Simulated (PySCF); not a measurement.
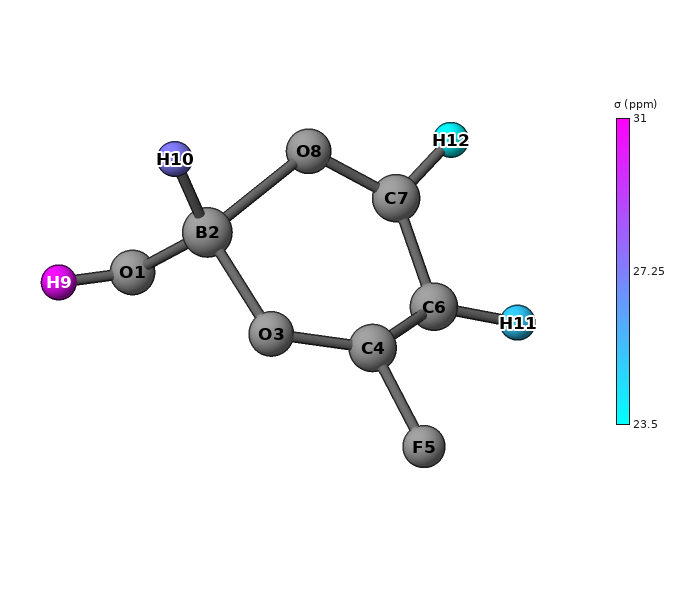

Atoms are coloured by their isotropic NMR shieldings (H only, the others grey). Geometry: a frame of a GFN2-xTB molecular-dynamics simulation, not a minimum. Method: GIAO PBE0/pcSseg-1 NMR shielding, non-relativistic, gas phase (PySCF 2.14.0).

Q: Which H atom is the most shielded (lowest chemical shift)?

A: H9 (30.52 ppm).

Q: Which H atom is the least shielded (highest chemical shift)?

A: H12 (23.79 ppm).

Q: How wide is the range of H shifts?

A: 6.73 ppm.

List the isotropic NMR shieldings of the H atoms.

| atom | σ (ppm) |
| --- | --- |
| H9 | 30.52 |
| H10 | 27.34 |
| H11 | 24.99 |
| H12 | 23.79 |

Time and hardware: the PBE0/pcSseg-1 NMR shielding run behind this (12 atoms in its input) took 28 s (wall time) on one thread (processor not recorded).
